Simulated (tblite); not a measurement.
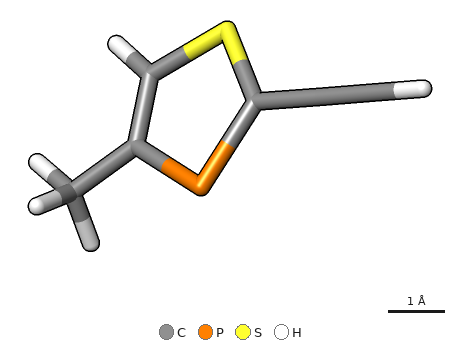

This is the input geometry for a relaxation of C6H5PS. Style: stick. Shown at a tilt.

These are results of GFN2-xTB geometry optimisation, gas phase in tblite, not measurements.

```xyz
13

C     4.0581   -0.2666   -0.0902
C     2.8610   -0.0618   -0.0514
C     1.4679    0.1697    0.0192
P     0.3064   -1.2378   -0.2412
C    -1.1197   -0.0866    0.0010
C    -2.4965   -0.6664   -0.1020
C    -0.8441    1.2576    0.2323
S     0.8145    1.7495    0.3141
H     5.1037   -0.4436   -0.1307
H    -2.6473   -1.4348    0.6710
H    -2.6631   -1.1149   -1.0865
H    -3.2598    0.1015    0.0507
H    -1.5855    2.0348    0.3959
```

Predict the outcome.

The atom that moves furthest after the best rigid fit is H9 (0.093 Å). Largest moves by element: H 0.093 Å, C 0.089 Å, S 0.069 Å, P 0.052 Å. Among the contacts that change: C3–P4 1.843 → 1.724 Å, P4–C5 1.849 → 1.782 Å, C5–C7 1.392 → 1.354 Å, C2–C3 1.414 → 1.396 Å. Bond angles that change, for instance: C2–C3–P4 119.3° → 124.1°, C2–C3–S8 121.9° → 118.2°, C3–P4–C5 89.5° → 93.1°. Over 37 geometry steps the energy falls by 7.70 kcal/mol.

Step by step:

| step | E − E(0), kcal/mol |
| --- | --- |
| 0 | 0.00 |
| 1 | -5.31 |
| 2 | -6.03 |
| 3 | -6.86 |
| 4 | -7.20 |
| 5 | -7.34 |
| 6 | -7.40 |
| 7 | -7.50 |
| 8 | -7.56 |
| 9 | -7.60 |
| 10 | -7.62 |
| 11 | -7.63 |
| 13 | -7.65 |
| 14 | -7.65 |
| 16 | -7.66 |
| 17 | -7.66 |
| 19 | -7.67 |
| 20 | -7.67 |
| 21 | -7.68 |
| 23 | -7.68 |
| 24 | -7.69 |
| 26 | -7.69 |
| 27 | -7.69 |
| 28 | -7.69 |
| 30 | -7.70 |
| 31 | -7.70 |
| 33 | -7.70 |
| 34 | -7.70 |
| 36 | -7.70 |
| 37 | -7.70 |

Final geometry:

```xyz
13

C     4.0251   -0.2228   -0.0839
C     2.8298   -0.0851   -0.0464
C     1.4452    0.0864   -0.0007
P     0.3059   -1.1881   -0.2259
C    -1.0938   -0.1070   -0.0103
C    -2.4920   -0.6367   -0.0938
C    -0.8201    1.1977    0.2289
S     0.8238    1.6824    0.3024
H     5.0640   -0.3602   -0.1195
H    -2.6516   -1.4054    0.6615
H    -2.6684   -1.0894   -1.0689
H    -3.2159    0.1606    0.0592
H    -1.5565    1.9681    0.3797
```

The end point in the same view:

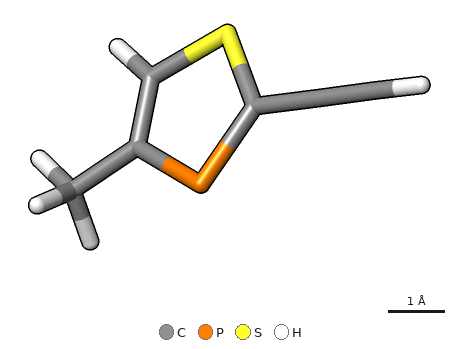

Cost: the GFN2-xTB geometry optimisation behind this (13 atoms in its input) took 0.25 s on one thread of Arm Neoverse V1, with a peak memory of 0.18 GiB. The host was shared with other jobs, which can slow a run.
